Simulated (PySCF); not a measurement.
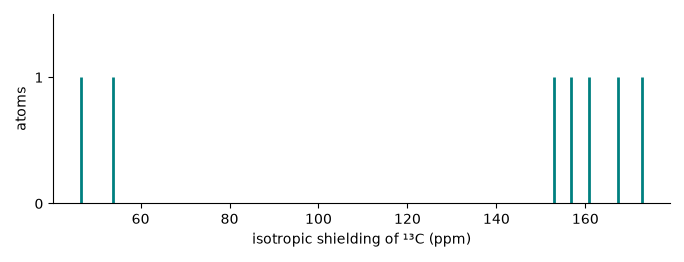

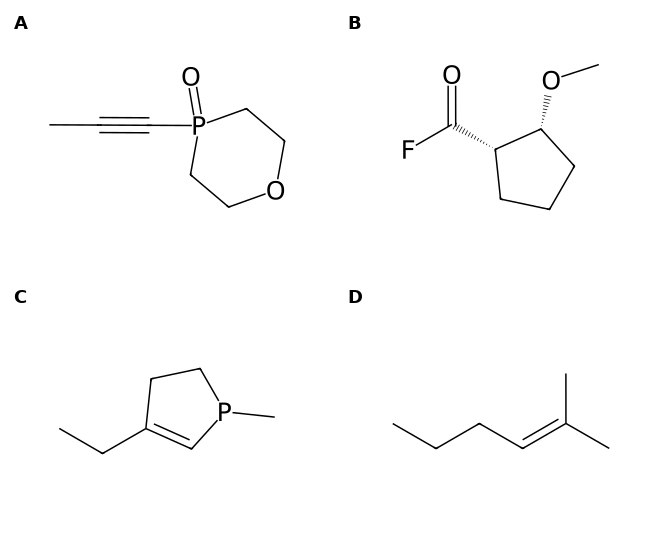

The sticks are computed shieldings of one of the molecules, for one fixed geometry (GFN2-xTB) with near-equal lines merged to their mean. Low shielding means a high chemical shift. Method: GIAO PBE0/pcSseg-1 NMR shielding, non-relativistic, gas phase (PySCF 2.14.0).

### Which molecule gives this pattern?

D, `CCCC=C(C)C`. Its 7 C atoms give lines at 46.6, 53.7, 153.0, 156.8, 160.7, 167.2, 172.7 ppm.

The geometry is semi-empirical. Around P such bond lengths and angles can be off by a tenth of an ångström or more and by several degrees, and values that hang on the shape move with them.

Time and hardware: 4 timed runs behind this (PBE0/pcSseg-1 NMR shielding; inputs of 21 atoms) took 29 to 68 s of wall time each, on one thread of Arm Neoverse N1 or Arm Neoverse V2. The hosts were shared, so the times are rough.
